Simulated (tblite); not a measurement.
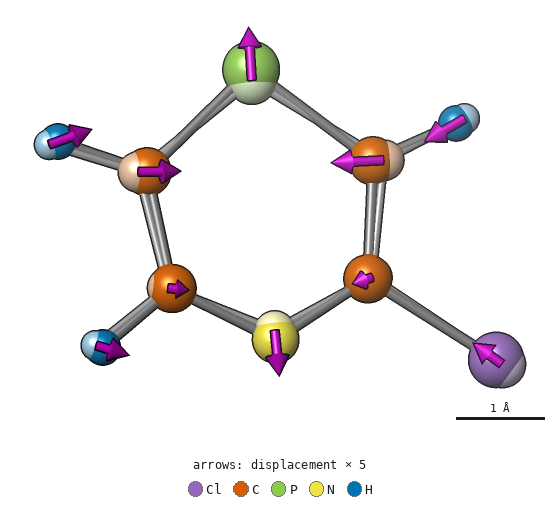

This is a relaxation of C4H3ClNP. The starting structure is drawn faded, the final one solid; purple arrows show the displacements, 5 times their true length. The two geometries are superimposed by the best rigid fit.

A ball-and-stick model, seen at a tilt.

Computed with tblite, GFN2-xTB geometry optimisation, gas phase. 

Q: What happened in the run?

A: The largest moves after the best rigid fit, 0.13 Å, are those of C and P atoms. By element the largest moves are P 0.13 Å, C 0.12 Å, H 0.11 Å, N 0.11 Å, Cl 0.09 Å. Among the contacts that change: C–Cl 1.786 → 1.733 Å, C–P 1.759 → 1.734 Å, C–H 1.096 → 1.085 Å, C–H 1.071 → 1.082 Å. Among the angles between lasting bonds that change: C–P–C 110.1° → 99.0°, C–N–C 130.1° → 120.5°, C–C–P 113.7° → 122.7°. After 17 geometry steps the energy has fallen by 10.2 kcal/mol.
